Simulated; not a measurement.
## GaP3: single-point calculation

GaP3 (R-3c, 8 atoms in the cell), computed with DFT, PBEsol, plane waves, PAW, no spin polarisation.

The structure was made by swapping elements on the sites of another compound; it need not be a known phase. Figures and captions count atoms from 1; the log counts them from 0 in places.

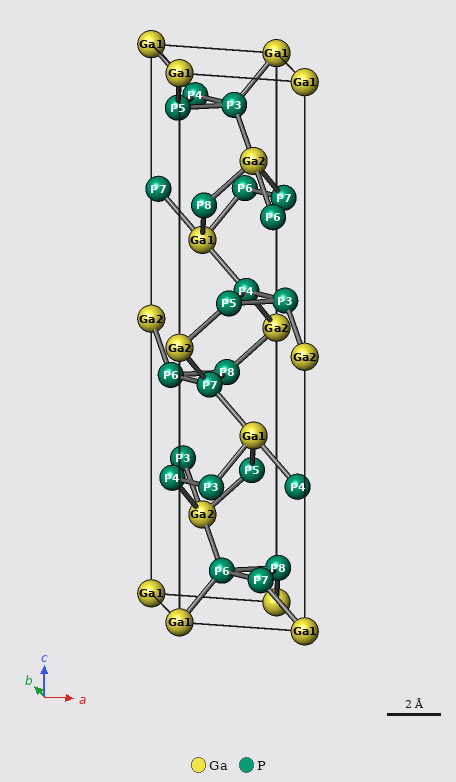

The input geometry (ball-and-stick view of the cell 3 times as large as that of the calculation, set on its symmetry axes, seen slightly off an axis; atoms are numbered from 1 in the order of the input). Near neighbours in the crystal (not all of them lie inside the picture): Ga has 6 P at 2.61 Å; P has 2 Ga at 2.61 Å and 2 P at 2.20 Å.

**Input**
```yaml
crystal:
  lattice:
    - [2.5053715392, 1.4464769326, 7.1711693656]
    - [-2.5053715392, 1.4464769326, 7.1711693656]
    - [0.0, -2.8929538652, 7.1711693656]
  atoms:
    - { symbol: Ga, position: [0.0, 0.0, 0.0] }
    - { symbol: Ga, position: [0.5, 0.5, 0.5] }
    - { symbol: P, position: [0.503078517, 0.996921483, 0.25] }
    - { symbol: P, position: [0.25, 0.503078517, 0.996921483] }
    - { symbol: P, position: [0.996921483, 0.25, 0.503078517] }
    - { symbol: P, position: [0.496921483, 0.003078517, 0.75] }
    - { symbol: P, position: [0.75, 0.496921483, 0.003078517] }
    - { symbol: P, position: [0.003078517, 0.75, 0.496921483] }
basis:
  ecutwfc: "22.0 Ry"
kpoints:
  mp_grid: { grid: [12, 12, 12] }
hamiltonian:
  xc: pbesol
scf:
  occupations: { method: gaussian, width: 0.1 }
output:
  forces: true
  eigenvalues: true
  stress: true
accuracy: low
```

Run on 1 thread of Intel Xeon @ 2.50GHz (Skylake/Cascade Lake), 192 GiB of memory available, shared host.

Launch command:
```bash
dft run input.yaml --threads 1 --pin off --max-ram 2560MiB --backend cpu --events-out ev --progress --plain --runs-dir out
```

**Log**
```
Warning: basis.ecutwfc = 299.325248705868 eV is below the records' recommended 420 eV, and the density's cutoff is lower with it unless basis.ecutrho_ratio is high enough to keep the records' density cutoff: compare with a run at a higher cutoff
basis.fft_grid_basis auto: the FFT boxes are laid along the combinations [[1, 0, -1], [0, 1, -1], [0, 0, 1]] of the cell's own vectors, 5.011, 5.011 and 7.733 Å long. The dense box has 30×30×45 points. Along the cell's own vectors, as sized, it would have 45×45×45, 2.25 times as many. Of the 12 symmetry operations that the crystal satisfies within crystal.symmetry.tolerance (time reversal apart; of a slab, those that keep its plane) the dense box along the cell's own vectors carries 12, and the one as laid loses 8 of those. basis.fft_grid_basis: typed keeps the cell's own vectors: state it where this run's energies or levels are differenced outside the engine with another run's, or held beside a run that keeps those vectors.
Engine: dft, x86_64-unknown-linux-gnu
Pseudopotentials: kind: paw
Pseudopotential: Ga, paw, valence charge 13, recommended cutoff 420 eV (normal), Ga.paw
Pseudopotential: P, paw, valence charge 5, recommended cutoff 420 eV (normal), P.paw
Functional definition: PBEsol
  exchange = pbesol_x
  correlation = pbesol_c
Crystal: 8 atoms, lattice volume = 155.928 Å³
Basis set: ecut = 299.325248705868 eV, 1803 PW (Γ), FFT grids on a1−a3, a2−a3, a3, exchange–correlation on 60×60×90 points (8 copies of the dense FFT grid, shifted against one another)
Bands: 36, of which v1, the nominal top of the filled ones, is band 28 counted from 1 (27 counted from 0)
Symmetry: 12 space group operations
Space group: R-3c (ITA 167), of the structure as read, at distance tolerance 5.4e-5 Å
k-points: 189 of 1728
Non-local potential: Ga, projectors of the file, l = 0: 2, l = 1: 2, l = 2: 3, l = 3: 1
Non-local potential: P, projectors of the file, l = 0: 2, l = 1: 2, l = 2: 2
PAW form: soft (Blöchl's): semilocal exchange-correlation on the pseudo side does not see the compensation charge
PAW frozen core: Ga, regenerated for the run's functional, and the local potential with it (the file was generated under x = pbe(κ = 0.804, μ = 0.2195149727645171), c = pbe(β = 0.06672455060314922))
PAW frozen core: P, regenerated for the run's functional, and the local potential with it (the file was generated under x = pbe(κ = 0.804, μ = 0.2195149727645171), c = pbe(β = 0.06672455060314922))
PAW one-centre angular grid: Ga, 590 points (default); XC on 64 Gauss nodes
PAW one-centre angular grid: P, 110 points (default); XC on 64 Gauss nodes
Initial density: superposition of atomic densities (neutral atoms: chi_scale 0, normalization atom), corrected by the library's trained network
Initial wavefunctions: pseudopotential atomic-orbital guess
Functional: x = pbesol(κ = 0.804, μ = 0.12345679012345678), c = pbesol(β = 0.046)
SCF iter   1: F=—  HF=-11924.604955 eV  |F-HF|=—  |Δ(HF+E_count)|=         —  Δρ=5.20e-3  dr2=5.41e-2  ethr=1.77e-3  ⟨swp⟩=9.1  Hψ=35711  notcnv=0  defer=9
preconditioner: auto → Kerker (q_TF=auto, 2.300 Å⁻¹)  [metal: Δε(μ)=0.005 eV  Ē_g=11.532 eV  σ=0.100 eV  W_gap=0.03  n_scr=28 (ndim 8)  ℏωp=22.3 eV  f_vac=0.001  D(μ)=2.28/eV (n_scr^D=14)]
SCF iter   2: F=—  HF=-11924.577048 eV  |F-HF|=—  |Δ(HF+E_count)|=   2.79e-2  Δρ=3.50e-3  dr2=2.52e-2  ethr=9.65e-5  ⟨swp⟩=2.0  Hψ=13587  notcnv=0  defer=62
SCF iter   3: F=—  HF=-11924.572381 eV  |F-HF|=—  |Δ(HF+E_count)|=   4.67e-3  Δρ=1.26e-3  dr2=4.00e-3  ethr=4.50e-5  ⟨swp⟩=2.5  Hψ=9132  notcnv=0  defer=64
SCF iter   4: F=—  HF=-11924.571274 eV  |F-HF|=—  |Δ(HF+E_count)|=   1.11e-3  Δρ=3.91e-4  dr2=4.06e-4  ethr=7.15e-6  ⟨swp⟩=2.2  Hψ=11462  notcnv=0  defer=64
SCF iter   5: F=—  HF=-11924.571360 eV  |F-HF|=—  |Δ(HF+E_count)|=   8.56e-5  Δρ=1.50e-4  dr2=4.59e-5  ethr=7.25e-7  ⟨swp⟩=2.9  Hψ=13669  notcnv=0  defer=64
SCF iter   6: F=—  HF=-11924.571358 eV  |F-HF|=—  |Δ(HF+E_count)|=   1.81e-6  Δρ=3.42e-5  dr2=3.05e-6  ethr=8.20e-8  ⟨swp⟩=3.0  Hψ=12048  notcnv=0  defer=65
SCF iter   7: F=—  HF=-11924.571360 eV  |F-HF|=—  |Δ(HF+E_count)|=   1.57e-6  Δρ=9.86e-6  dr2=1.78e-7  ethr=5.44e-9  ⟨swp⟩=2.6  Hψ=12233  notcnv=0  defer=67
SCF iter   8: F=-11924.571360 eV  HF=-11924.571360 eV  |F-HF|=1.56e-9  |Δ(HF+E_count)|=   7.05e-8  Δρ=1.72e-6  dr2=4.78e-9  ethr=1.79e-10  ⟨swp⟩=11.3  Hψ=31330  notcnv=0
SCF 1 converged in 8 iterations: F = -11924.571360 eV  dr2 = 4.78e-9
  greatest PAW one-centre occupation: 0.994 electrons in one spin orbital (limit 2), on the Ga atom at site 0 (counted from 0), in its partial waves of l = 2
```

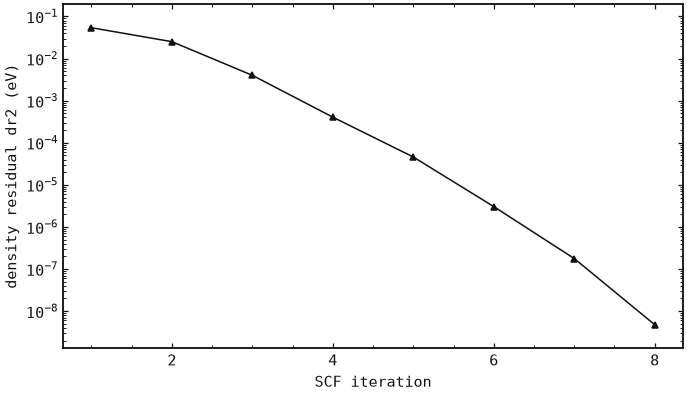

Convergence of the self-consistent field: density residual dr2 against the SCF iteration. The residual falls at every step.

```
SCF converged after 8 iterations
Free energy (F): -11924.571360 eV
Harris-Foulkes:  -11924.571360 eV  (|F-HF|=1.56e-9)
Internal energy: -11924.559859 eV  (E = F + TS)
E sigma→0 (E₀):  -11924.565609 eV
Entropy (-TS):   -0.011501 eV (-1.438 meV/atom)
Fermi energy:    7.074321 eV
--- Per-component energies (eV) ---
  E_band       = -103.081381
  E_kinetic    = 646.044283
  E_local      = -4847.743763  (includes V_loc(G=0)·N_el)
  E_nonlocal   = 1061.836681
  E_hartree    = 2196.416811
  E_xc         = -499.684604
  E_vxc        = -475.907936  (∫ρ·V_xc dr)
  E_paw        = -7228.843016  (= ΣΔE_a)
  E_vpaw       = -880.141907  (= ΣTr[D̂ρ^β])
  E_aug_tail   = -0.000954  (compensation charges beyond the density's cutoff)
  E_ewald      = -3254.587830
  E_core_change = 2.002532  (= ΣΔE_core)
  E_smearing   = -0.011501  (= −TS)
  E_closure    = -0.000000  (closes the sum)
  Σ components = -11924.571360   (vs F -11924.571360, Δ=0.00e0)
--- Forces (eV/Å), atoms counted from 1 ---
  atom   1  Ga    -0.00000000    -0.00000000    -0.00000000
  atom   2  Ga     0.00000000     0.00000000    -0.00000000
  atom   3  P      0.01156904     0.00000000     0.00000000
  atom   4  P     -0.00578452     0.01001908     0.00000000
  atom   5  P     -0.00578452    -0.01001908     0.00000000
  atom   6  P     -0.01156904    -0.00000000     0.00000000
  atom   7  P      0.00578452    -0.01001908     0.00000000
  atom   8  P      0.00578452     0.01001908    -0.00000000
  max |Σ_I F_I| component: 8.33e-17 eV/Å
--- Stress (GPa, compression-positive) ---
       -2.941589      -0.000000       0.000000
       -0.000000      -2.941589       0.000000
        0.000000       0.000000      -2.659663
  P = ⅓ Tr σ = -2.8476 GPa (-28.476 kbar)
--- Band table (eV; the first three rows and the last of 189) ---
  k-point 0: bands = ["-7.8095", "-7.8095", "-7.7836", "-7.7836", "-7.7746", "-7.7354", "-7.7220", "-7.7220", "-7.7147", "-7.7147", "-7.3526", "-6.8135", "-0.6808", "-0.6808", "-0.5951", "-0.5892", "-0.5892", "-0.1656", "1.0735", "2.7139", "2.7139", "3.6732", "3.6858", "3.6858", "4.5848", "6.2279", "6.9769", "6.9769", "7.2598", "7.2940", "7.2940", "10.2427", "10.2427", "10.3553", "11.0896", "11.3700"]
  k-point 1: bands = ["-7.8133", "-7.8097", "-7.7874", "-7.7850", "-7.7702", "-7.7356", "-7.7213", "-7.7213", "-7.7151", "-7.7150", "-7.3204", "-6.7819", "-1.1555", "-0.9510", "-0.7439", "-0.6499", "-0.4900", "0.3074", "1.3233", "2.6553", "2.8635", "3.2819", "3.8176", "4.0500", "4.8829", "6.2550", "6.5308", "6.8138", "7.2900", "7.3741", "7.5936", "9.8373", "10.2379", "10.9532", "11.2788", "11.6249"]
  k-point 2: bands = ["-7.8257", "-7.8116", "-7.7927", "-7.7888", "-7.7620", "-7.7377", "-7.7225", "-7.7222", "-7.7159", "-7.7155", "-7.2225", "-6.6952", "-1.7714", "-1.5757", "-0.9046", "-0.8136", "-0.3126", "0.8675", "1.6093", "2.7735", "3.0273", "3.2859", "4.1788", "4.2669", "5.5518", "5.5836", "6.5728", "6.7399", "7.3585", "7.4230", "7.8777", "9.6758", "10.1423", "11.5263", "11.7436", "11.8840"]
  k-point 188: bands = ["-7.7975", "-7.7975", "-7.7975", "-7.7975", "-7.7494", "-7.7494", "-7.7199", "-7.7199", "-7.7199", "-7.7199", "-7.1134", "-7.1134", "-0.6499", "-0.6499", "-0.6499", "-0.6499", "-0.3371", "-0.3371", "2.1242", "2.1242", "3.2287", "3.2287", "3.2287", "3.2287", "5.2420", "5.2420", "6.9182", "6.9182", "6.9182", "6.9182", "8.5035", "8.5035", "11.9951", "11.9951", "11.9951", "11.9951"]
```

**Summary**

| quantity | value |
| --- | --- |
| outcome | converged |
| space group (tolerance 0.01 Å) | R-3c (167) |
| electrons treated | 56 |
| free energy | −11924.5714 eV |
| Fermi energy | 7.074 eV |
| gap on the k-point mesh | none (metallic) |
| pressure | −2.85 GPa |
| largest force (length of the vector) | 0.012 eV/Å |
| wall time | 53 s |
| peak memory | 0.73 GiB |

**Notes**

Settings chosen away from the usual ones: hamiltonian.xc set to pbesol (from pbe); basis.ecutwfc set to 22.0 Ry (from 420); accuracy set to low. These settings are looser than, or depart from, a standard set-up, so the numbers are not reference values for this system. The program warns: the cutoff is below the recommended one. The input asks for low accuracy.
